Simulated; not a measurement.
**Geometry relaxation, with input and output: SiH3F2**

The run: geometry relaxation of SiH3F2, multiplicity 2. Method and program: UKS PBE/def2-SVP.

The input holds or restrains some coordinates. It belongs to a series of runs on one base structure; here: pulled along the bonds that form and break, towards end A.

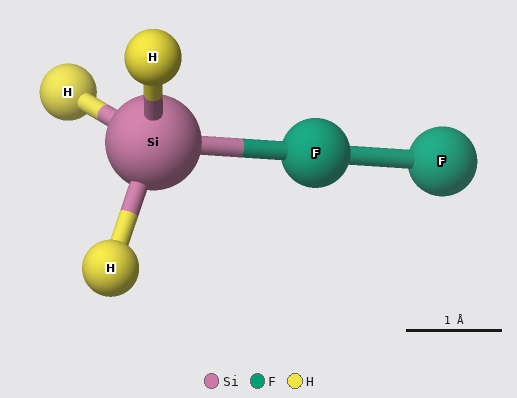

The starting structure (ball-and-stick view, seen at a tilt).

**Summary**

| quantity | value |
| --- | --- |
| outcome | converged under the restraints of the input |
| total energy | −13341.5156 eV |
| mean-field energy | −13341.5156 eV |
| ⟨S²⟩ | 0.751 |
| largest force (length of the vector) at the end, held atoms and coordinates included | 1.009 eV/Å |
| hardware | 1 thread of Arm Neoverse V2, 24 GiB of memory available, shared host |
| wall time | 25 s |
| peak memory | 0.13 GiB |

**Input file**
```yaml
crystal:
  periodic: [false, false, false]
  atoms:
    - { symbol: Si, position_ang: [0.0, 0.0, 0.0] }
    - { symbol: F, position_ang: [0.0, 0.0, 1.84] }
    - { symbol: H, position_ang: [1.3768, 0.0, -0.4862] }
    - { symbol: H, position_ang: [-0.6877, 1.1914, -0.4862] }
    - { symbol: H, position_ang: [-0.6877, -1.1914, -0.4862] }
    - { symbol: F, position_ang: [0.0, 0.0, 3.28] }
magnetization:
  spin_polarized: true
  initial_magnetization: 1
basis:
  gaussian: { orbitals: def2-SVP }
hamiltonian:
  xc: pbe
relax:
  f_tol: 0.15
  max_steps: 25
  restrain:
    - { distance: [1, 5], at: 2.34, k: 30.0 }
    - { distance: [0, 1], at: 1.59, k: 30.0 }
output:
  orbitals: {}
```

Command:
```bash
dft run input.yaml --threads 1 --pin off --max-ram 2048MiB --backend cpu --events-out ev --progress --plain --runs-dir out
```

**Output**
```
The last accepted step is kept in [file] (removed where the run ends without a failure and the disk answers)
Engine: dft, aarch64-unknown-linux-gnu
Functional definition: PBE
  parameter kappa = 0.804
  parameter beta = 0.06672455060314922
  exchange = pbe_x(kappa = kappa, mu = beta*pi^2/3)
  correlation = pbe_c(beta = beta)
666 factors; their error is unknown
mean field evaluation 1: about -13337.4907 eV, gradient 1.9e1 eV
mean field evaluation 2: about -13333.5998 eV, gradient 3.7e1 eV
mean field evaluation 4: about -13338.9239 eV, gradient 9.4e-1 eV
mean field evaluation 8: about -13338.9244 eV, gradient 3.8e-2 eV
mean field evaluation 16: about -13338.8734 eV, gradient 6.5e-5 eV
mean field -13338.87344094 eV, -490.1945575415 hartree, gradient 6.5e-5 eV, S^2 0.751920; 0 other end points of the search recorded, 0 dependent functions left out
the calculation of the forces begins
reference -13338.87346629 eV, -490.1945584731 hartree; 18, 17 occupied and 43, 44 virtual orbitals, 666 factors
relax step   1: F+E_penalty+E_count = -13338.87344094 eV  Δ(F+E_penalty+E_count) = +0.000e0 eV  max|allowed force component| = 1.215e1 eV/Å  E_restraint = 13.08750000 eV  max|allowed force component, restraints' pulls added| = 4.665e1 eV/Å  Δτ_max = 0.0000 Å  (28 SCF iters, accepted)
  distance F 1 - F 5 = 1.4400 Å
  distance Si 0 - F 1 = 1.8400 Å
these checks for a lower state are left out or cut short: starts, cluster_reference, orbital_swaps, neighbouring_geometries, increment
666 factors; their error is unknown
mean field -13341.19597290 eV, -490.2799090168 hartree, gradient 1.3e-5 eV, S^2 0.750910; 0 other end points of the search recorded, 0 dependent functions left out
the calculation of the forces begins
reference -13341.19599855 eV, -490.2799099594 hartree; 18, 17 occupied and 43, 44 virtual orbitals, 666 factors
relax step   2: F+E_penalty+E_count = -13341.19597290 eV  Δ(F+E_penalty+E_count) = -2.323e0 eV  max|allowed force component| = 2.992e0 eV/Å  E_restraint = 4.51673958 eV  max|allowed force component, restraints' pulls added| = 2.236e1 eV/Å  Δτ_max = 0.1949 Å  (38 SCF iters, accepted)
  distance F 1 - F 5 = 1.8019 Å
  distance Si 0 - F 1 = 1.6973 Å
these checks for a lower state are left out or cut short: starts, cluster_reference, orbital_swaps, neighbouring_geometries, increment
666 factors; their error is unknown
mean field evaluation 32: about -13341.3861 eV, gradient 1.5e-4 eV
mean field -13341.38611611 eV, -490.2868966507 hartree, gradient 9.3e-6 eV, S^2 0.750834; 0 other end points of the search recorded, 0 dependent functions left out
the calculation of the forces begins
reference -13341.38614269 eV, -490.2868976276 hartree; 18, 17 occupied and 43, 44 virtual orbitals, 666 factors
relax step   3: F+E_penalty+E_count = -13341.38611611 eV  Δ(F+E_penalty+E_count) = -1.901e-1 eV  max|allowed force component| = 3.114e0 eV/Å  E_restraint = 0.54307494 eV  max|allowed force component, restraints' pulls added| = 5.808e0 eV/Å  Δτ_max = 0.1949 Å  (40 SCF iters, accepted)
  distance F 1 - F 5 = 2.1514 Å
  distance Si 0 - F 1 = 1.5649 Å
these checks for a lower state are left out or cut short: starts, cluster_reference, orbital_swaps, neighbouring_geometries, increment
666 factors; their error is unknown
mean field -13341.51553485 eV, -490.2916527015 hartree, gradient 3.4e-7 eV, S^2 0.750816; 0 other end points of the search recorded, 0 dependent functions left out
the calculation of the forces begins
reference -13341.51556165 eV, -490.2916536866 hartree; 18, 17 occupied and 43, 44 virtual orbitals, 666 factors
relax step   4: F+E_penalty+E_count = -13341.51553485 eV  Δ(F+E_penalty+E_count) = -1.294e-1 eV  max|allowed force component| = 1.009e0 eV/Å  E_restraint = 0.01237096 eV  max|allowed force component, restraints' pulls added| = 1.487e-1 eV/Å  Δτ_max = 0.2000 Å  (77 SCF iters, accepted)
  distance F 1 - F 5 = 2.3325 Å
  distance Si 0 - F 1 = 1.6177 Å
666 factors; their error is unknown
mean field evaluation 64: about -13341.5155 eV, gradient 4.4e-5 eV
mean field evaluation 96: about -13341.3402 eV, gradient 2.2e-2 eV
mean field evaluation 128: about -13341.5155 eV, gradient 2.4e-6 eV
mean field evaluation 160: about -13341.1729 eV, gradient 2.9e0 eV
```

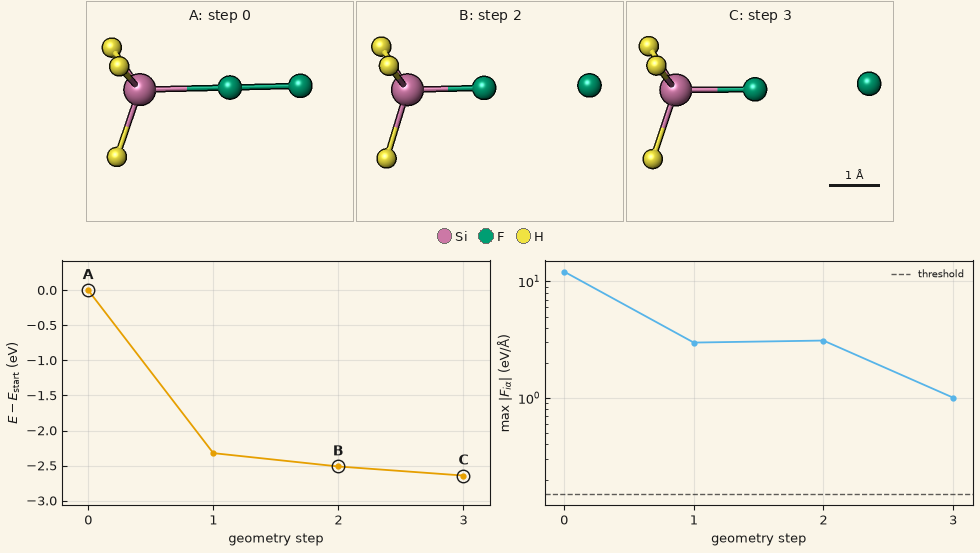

Frames of the restrained relaxation (ball-and-stick view, seen at a tilt) above the curves, on which the letters mark them (the first geometry is step 0 here and step 1 in the log).

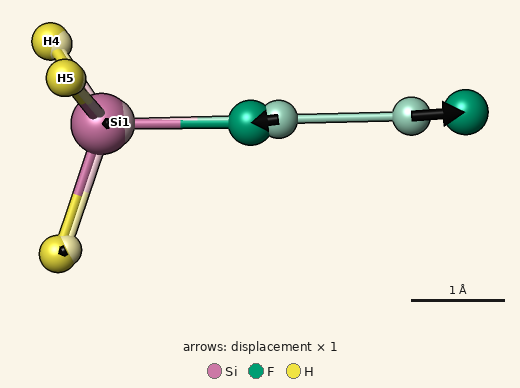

Start (faint) and end (solid) with the displacements as black arrows, at true length (ball-and-stick view, seen at a tilt). The two geometries are laid on each other by the best rigid fit. The energy falls by 2.642 eV in 3 geometry steps. Largest force component: 12 eV/Å at the start, 1 eV/Å at the end. F6 moves most after the best rigid fit: 0.59 Å. By element the largest moves are F 0.59 Å, H 0.10 Å, Si 0.08 Å. Among the contacts that change: F2–F6 1.440 → 2.332 Å, Si1–F2 1.840 → 1.618 Å, Si1–H3 1.460 → 1.497 Å. (Atoms are counted from 1 in the order of the input.)

```
mean field -13341.51553485 eV, -490.2916527015 hartree, gradient 3.4e-7 eV, S^2 0.750816; 13 other end points of the search recorded, 0 dependent functions left out
the calculation of the forces begins
reference -13341.51556165 eV, -490.2916536866 hartree; 18, 17 occupied and 43, 44 virtual orbitals, 666 factors
Total energy: -13341.51556165 eV, -490.2916536866 hartree
Atom 0 at     0.003189    -0.000000    -0.081108 Å, force    -0.011084    -0.000000    -0.854173 eV/Å
Atom 1 at     0.031611    -0.000001     1.536360 Å, force     0.025890     0.000000     1.008606 eV/Å
Atom 2 at     1.417139     0.000000    -0.573529 Å, force     0.052622    -0.000000    -0.029902 eV/Å
Atom 3 at    -0.712493     1.230578    -0.544235 Å, force    -0.030960     0.043690    -0.023961 eV/Å
Atom 4 at    -0.712493    -1.230578    -0.544235 Å, force    -0.030960    -0.043690    -0.023961 eV/Å
Atom 5 at    -0.025552     0.000000     3.868147 Å, force    -0.005509    -0.000000    -0.076610 eV/Å
Dipole moment:    -0.004100    -0.000000    -0.378260 e Å
```

**Trajectory as extended XYZ (Å, eV, eV/Å), 4 frames, from step=1 to step=4**
```
6
Properties=species:S:1:pos:R:3:forces:R:3 step=1 energy=-13338.87344
Si    0.0000    0.0000    0.0000    0.0217   0.0000   1.2376
F     0.0000    0.0000    1.8400   -0.0004   0.0000 -12.1490
H     1.3768    0.0000   -0.4862    0.7697   0.0000  -0.0339
H    -0.6877    1.1914   -0.4862   -0.3955   0.6852  -0.0410
H    -0.6877   -1.1914   -0.4862   -0.3955  -0.6852  -0.0410
F     0.0000    0.0000    3.2800    0.0000   0.0000  11.0272
6
Properties=species:S:1:pos:R:3:forces:R:3 step=2 energy=-13341.19597
Si    0.0002    0.0000   -0.0243    0.0109   0.0000   1.1797
F     0.0000    0.0000    1.6731    0.0001   0.0000  -2.9918
H     1.3923    0.0000   -0.4874    0.5807   0.0000  -0.0952
H    -0.6956    1.2050   -0.4875   -0.2959   0.5131  -0.0990
H    -0.6956   -1.2050   -0.4875   -0.2959  -0.5131  -0.0990
F     0.0000    0.0000    3.4749    0.0000   0.0000   2.1052
6
Properties=species:S:1:pos:R:3:forces:R:3 step=3 energy=-13341.38612
Si    0.0003    0.0000   -0.0465    0.0032   0.0000  -2.5585
F     0.0001    0.0000    1.5184   -0.0003   0.0000   3.1135
H     1.4084    0.0000   -0.4933    0.3896   0.0000  -0.2339
H    -0.7037    1.2191   -0.4935   -0.1963   0.3410  -0.2355
H    -0.7037   -1.2191   -0.4935   -0.1963  -0.3410  -0.2355
F     0.0000    0.0000    3.6698    0.0001   0.0000   0.1498
6
Properties=species:S:1:pos:R:3:forces:R:3 step=4 energy=-13341.51554
Si    0.0032    0.0000   -0.0811   -0.0111   0.0000  -0.8542
F     0.0316    0.0000    1.5364    0.0259   0.0000   1.0086
H     1.4171    0.0000   -0.5735    0.0526   0.0000  -0.0299
H    -0.7125    1.2306   -0.5442   -0.0310   0.0437  -0.0240
H    -0.7125   -1.2306   -0.5442   -0.0310  -0.0437  -0.0240
F    -0.0256    0.0000    3.8681   -0.0055   0.0000  -0.0766
```

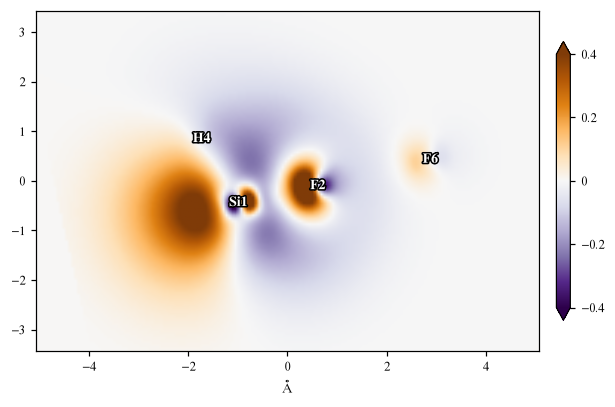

The LUMO (α) on the plane of atoms F2, Si1 and H4 (values in Å⁻³ᐟ²; the overall sign is arbitrary). It lies mainly on Si1 (65 %) and F2 (15 %). Its energy is −0.70 eV.

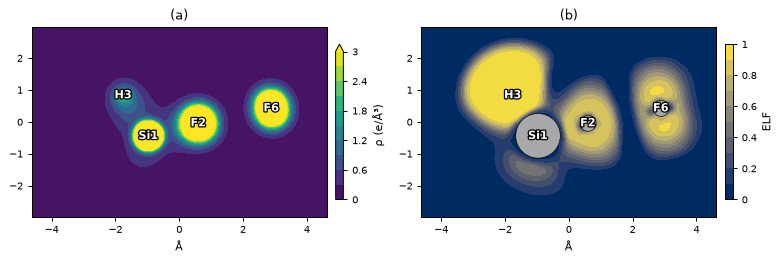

(a) electron density; (b) electron localisation function on the plane of atoms F2, Si1 and H3. Grey discs, where drawn, cover atomic cores. Atoms in the plane: Si, F and H. F2···F6 (2.33 Å): ρ is about 0.13 e/Å³ halfway; the ELF is only about 0.05 between them. Si–H (1.50 Å): ρ is about 0.78 e/Å³ halfway; the ELF climbs to about 1 towards the hydrogen, as it does in any bond to H.

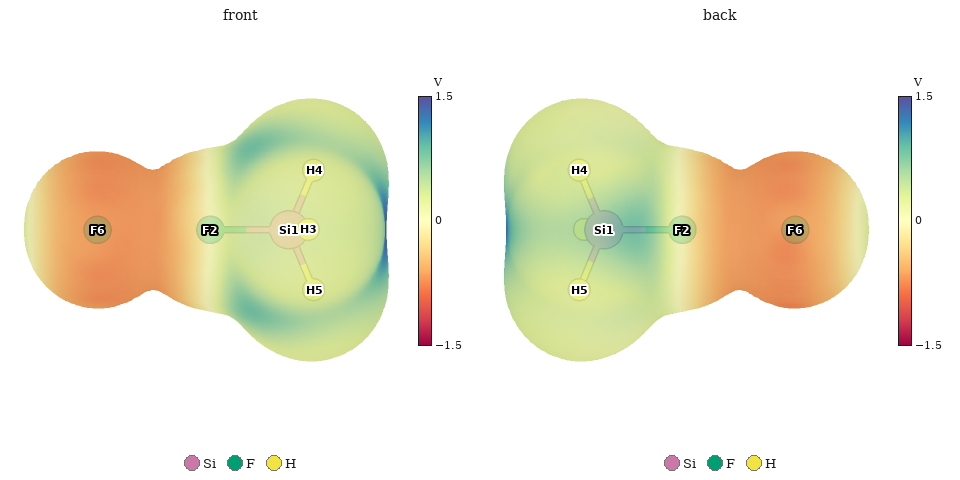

The molecular electrostatic potential painted on the density surface at 0.001 e/bohr³, seen at a tilt and from behind; the colour scale runs from red (negative) to blue (positive). A positive charge is drawn to the negative regions and a negative charge to the positive ones.
